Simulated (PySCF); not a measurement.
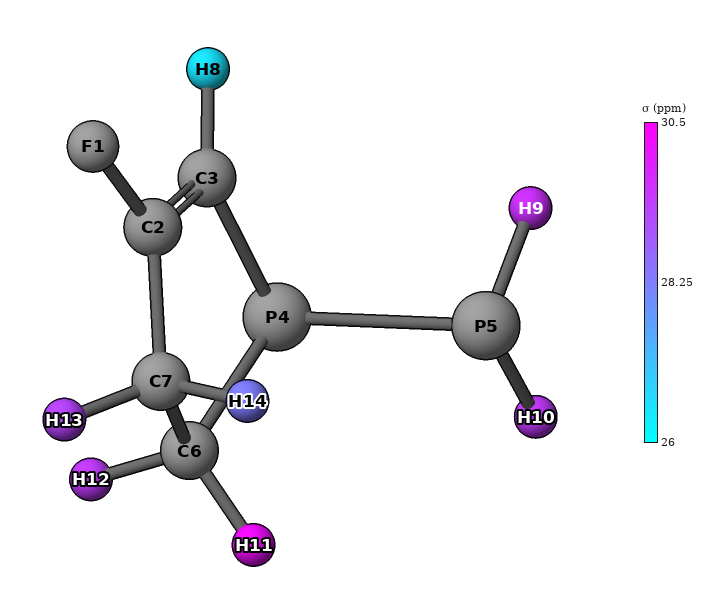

Atoms are coloured by their isotropic NMR shieldings (H only, the others grey). The computed structure is the end point of a GFN2-xTB optimisation. No frequency run is at hand to confirm it as a minimum. Level of theory: GIAO PBE0/pcSseg-1 NMR shielding, non-relativistic, gas phase (PySCF 2.14.0).

Give the isotropic NMR shieldings of the H atoms atom by atom.

| atom | σ (ppm) |
| --- | --- |
| H8 | 26.48 |
| H9 | 29.61 |
| H10 | 29.47 |
| H11 | 30.27 |
| H12 | 29.43 |
| H13 | 29.26 |
| H14 | 28.27 |

The geometry is semi-empirical. Around P such bond lengths and angles can be off by a tenth of an ångström or more and by several degrees, and values that hang on the shape move with them.

The PBE0/pcSseg-1 NMR shielding run behind this (14 atoms in its input) took 81 s on one thread (processor not recorded).
